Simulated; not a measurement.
# AlGa₃As₄: an alloy's bands

An alloy of AlAs and GaAs with 75 % of GaAs (AlGa₃As₄, 16 atoms in one periodic arrangement; its atoms are relaxed, its cell lies between those of the end members). It has the zinc-blende structure. The map gives the weight that the alloy's states hold at each wave vector k of the two-atom cell. For this picture levels are drawn 120 meV wide (full width at half height); bright means much weight. Taken from an LDA calculation by the program (a plane-wave cutoff of 420 eV and 4 × 4 × 4 k-points). Zero is the highest filled state on the path.

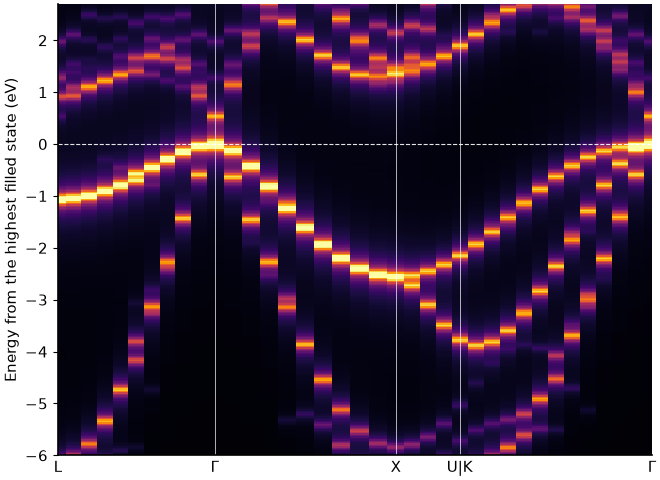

The table counts levels that hold over a fifth of a state; what lies within 0.08 eV is counted together and can hold more than one state. Of the labelled points, Γ has the lowest empty level, at 0.53 eV.

| point | highest filled level (eV) | small-cell states held | lowest empty level (eV) | small-cell states held  |
| --- | --- | --- | --- | --- |
| L | −1.05 | 1.98 | 0.91 | 0.49 |
| Γ | 0.00 | 2.93 | 0.53 | 0.84 |
| X | −2.54 | 2.00 | 1.35 | 0.98 |
| U | −2.15 | 0.99 | 1.89 | 0.95 |
| K | −2.15 | 0.99 | 1.89 | 0.95 |

One arrangement and one direction of each kind are shown; averaging over many would merge split levels into broadened bands. The functional's gaps are too small as a rule. Spin–orbit coupling is left out.

The run (SCF, states at listed k-points and DOS, LDA, AlGa3As4, 16 atoms, k-mesh 4×4×4, cutoff 420 eV) took 1.9 min on 4 threads of Arm Neoverse V1, shared host.
